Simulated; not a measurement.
# Layer-resolved density of states of three layers of 1T-HfTe₂

The density of states of three layers of 1T-HfTe₂, projected onto the atoms of each layer (PBEsol, 12 × 12 k-points in the plane). Symbols along the top name the layers, the dashed line is the Fermi level. The brightest or darkest 1 % of values share one colour.

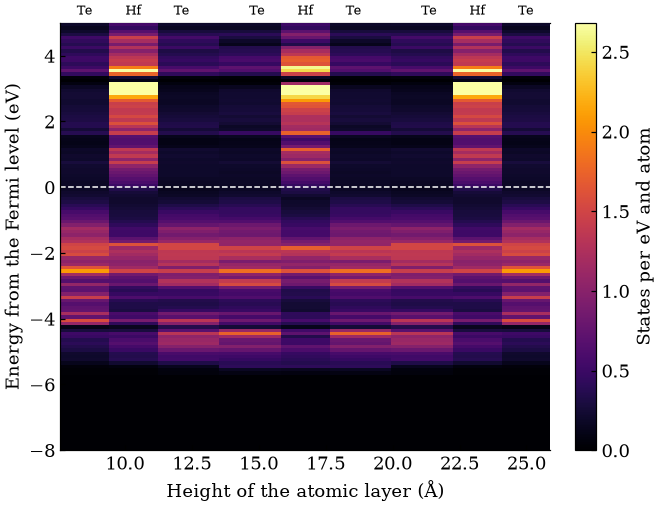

Within 1 eV of the Fermi level the Hf layers at 10.3, 16.7 and 23.2 Å have the most states, 0.58 per eV and atom, and the Te layers at 12.1, 14.9, 18.5 and 21.4 Å the fewest, 0.26. Spin–orbit coupling is left out. The sheet is a model: the run doesn't tell whether it can be made.

Values given without a source come from calculations.

Run time: 4.8 min on 4 threads of Arm Neoverse N1, shared host (SCF, bands and DOS, PBEsol, HfTe2, 9 atoms, k-mesh 12×12×1, cutoff 420 eV).
